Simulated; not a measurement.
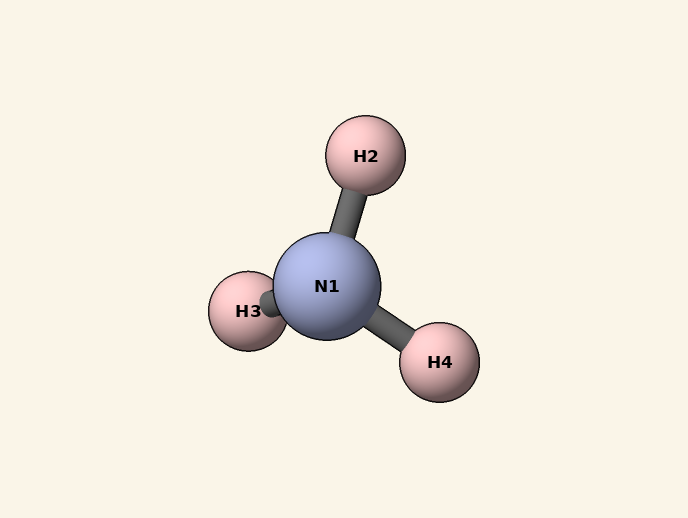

The questions are on Mulliken charges. The computed structure is the end point of a PBE0-D4/def2-TZVP optimisation. Level of theory: RKS PBE0-D4/def2-TZVP.

List the Mulliken charges.

| atom | value (e) |
| --- | --- |
| N1 | −0.70 |
| H2 | 0.23 |
| H3 | 0.23 |
| H4 | 0.23 |

Mulliken values depend strongly on the basis set and can even reverse the polarity of a bond.

Cost: the PBE0-D4/def2-TZVP relaxation behind this (4 atoms in its input) took 1.2 s of wall time on 2 threads (processor not recorded). The program was a development build.
